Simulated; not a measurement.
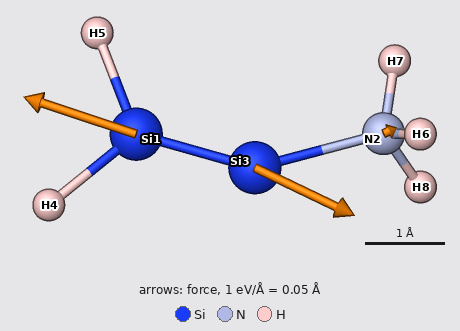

Starting geometry of Si$_{2}$NH$_{5}$ with the computed forces as orange arrows. The picture is a ball-and-stick view, seen at a tilt.

Method: RKS PBE-D4/def2-SVP. Set-up: force threshold 0.03 eV/Å; at most 250 steps.

Is this structure relaxed? If not, where do the atoms go?

Answer. It isn't relaxed: the largest force vector, on Si1, is 30.53 eV/Å. The final displacements have little in common with the starting forces (cosine between the two patterns 0.21). The energy falls by 205.8 kcal/mol in 11 geometry steps. The largest force component goes from 23 to 0.012 eV/Å. The largest move after the best rigid fit is that of Si3, 1.16 Å. By element the largest moves are Si 1.16 Å, H 0.81 Å, N 0.11 Å. Near-neighbour distances that change, for instance: Si1–Si3 1.574 → 2.217 Å, N2–Si3 1.700 → 2.101 Å, Si1–H5 1.487 → 1.526 Å, Si1–H4 1.480 → 1.505 Å. Among the angles between lasting bonds that change: Si1–Si3–N2 146.7° → 87.5°, Si3–Si1–H4 121.4° → 129.0°, Si3–Si1–H5 126.6° → 120.8°. Cost: 12 s on 2 threads of Arm Neoverse V2, with other jobs on the host.
